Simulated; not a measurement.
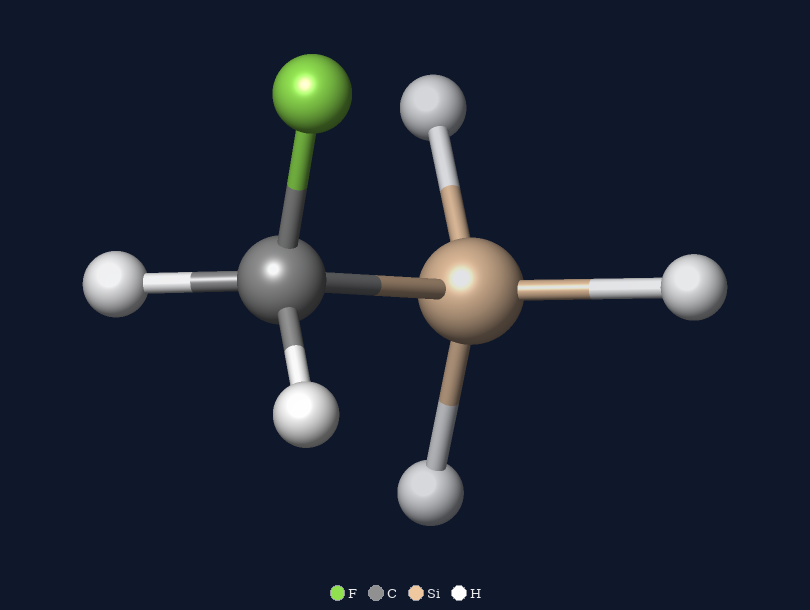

The computed structure is the end point of a PBE0-D4/def2-TZVP optimisation. No frequency run is at hand to confirm it as a minimum. Level of theory: RKS PBE0-D4/def2-TZVPP.

What is the dispersion correction?

−8.7 kJ/mol.

What is the LUMO energy (Kohn–Sham orbital)?

0.50 eV.

Estimate the HOMO energy (Kohn–Sham orbital).

−8.73 eV.

The PBE0-D4/def2-TZVPP run behind this (8 atoms in its input) needed 2.1 s of wall time on 2 threads of Arm Neoverse V1. The host was shared with other jobs. The program was a development build.
